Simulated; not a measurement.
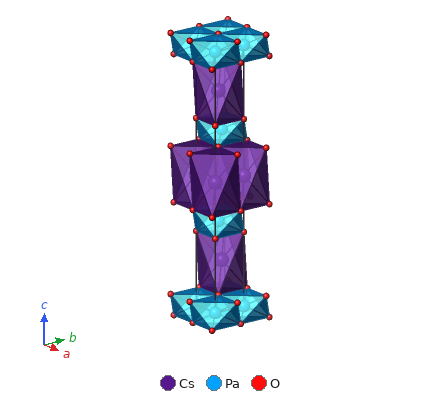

The structure; the drawing may span several cells.

Structure (in its standard cell), the geometry relaxed at fixed volume with DFT PBEsol, scalar-relativistic, plane waves, PAW; the starting structure was generated, so it need not be a known form of this composition:

```cif
data_structure
_symmetry_space_group_name_H-M 'P 1'
_symmetry_Int_Tables_number 1
_cell_length_a 3.6375
_cell_length_b 3.6375
_cell_length_c 20.0692
_cell_angle_alpha 90.000
_cell_angle_beta 90.000
_cell_angle_gamma 120.000
_cell_volume 229.97
loop_
_atom_site_label
_atom_site_type_symbol
_atom_site_fract_x
_atom_site_fract_y
_atom_site_fract_z
_atom_site_occupancy
Cs1 Cs 0.66667 0.33333 0.83333 1
Pa1 Pa 0.00000 0.00000 0.00000 1
O1 O 0.33333 0.66667 0.95041 1
O2 O 0.00000 0.00000 0.71626 1
Cs2 Cs 0.33333 0.66667 0.16667 1
Pa2 Pa 0.66667 0.33333 0.33333 1
O3 O 0.00000 0.00000 0.28374 1
O4 O 0.66667 0.33333 0.04959 1
Cs3 Cs 0.00000 0.00000 0.50000 1
Pa3 Pa 0.33333 0.66667 0.66667 1
O5 O 0.66667 0.33333 0.61707 1
O6 O 0.33333 0.66667 0.38293 1
```

### Predict the [121] zone-axis pattern (200 kV, kinematic, B = 0.8 Å²).

The spots form a centred rectangular net whose two shortest vectors correspond to d = 1.82 Å and 1.76 Å, 61.2° apart. They are 2 -1 0 and 1 1 -3. The pattern has symmetry 2mm. The lattice centring (R) removes all reflections that break −h + k + l = 3n.

Strongest reflections with d > 0.80 Å, one of each family (|F|² from tabulated Gaussian fits of the electron scattering factors, times a small damping for the curvature of the Ewald sphere):

```csv
hkl,d (Å),I (strongest = 100)
2 -1 0,1.819,100
4 -2 0,0.909,13
0 3 -6,1.002,12
2 2 -6,0.878,8
1 1 -3,1.755,5
3 0 -3,1.037,1
```

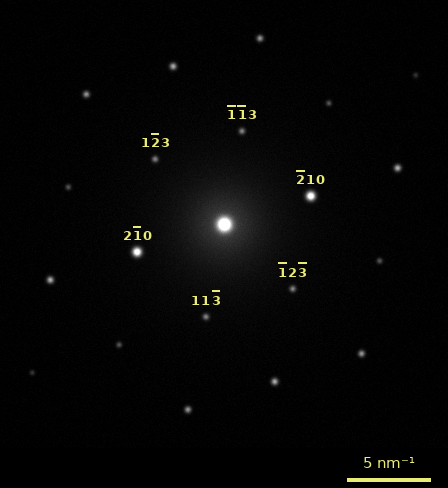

Calculated pattern, seen from the source side with [121] pointing towards the source.

Run time: the PBEsol fixed-volume relaxation behind this (4 atoms in its input) took 42 s (wall time) on 4 threads (processor not recorded). The program was a development build.
